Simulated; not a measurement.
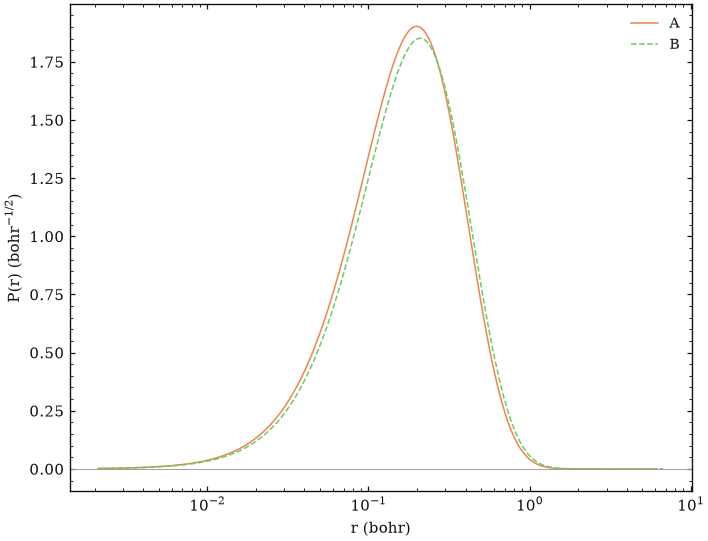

Two nuclei with the same 18 electrons, [Ar], were computed: Cr⁶⁺; V⁵⁺. Computed with the in-house radial solver: non-relativistic Kohn-Sham, exchange-only LDA, spin-unpolarised, spherical densities, point nucleus.

The plot shows P(r) = r R(r) of the 2p orbital in both runs.

> Which curve belongs to which run?

A is Cr⁶⁺ (⟨r⟩ = 0.261 bohr, eigenvalue −673.5 eV); B is V⁵⁺ (⟨r⟩ = 0.276 bohr, eigenvalue −581.5 eV). The larger nuclear charge pulls the orbital in.

Cost: of two timed runs behind this, the shorter took 2.4 s of wall time and the longer 2.5 s, on one thread (processor not recorded).
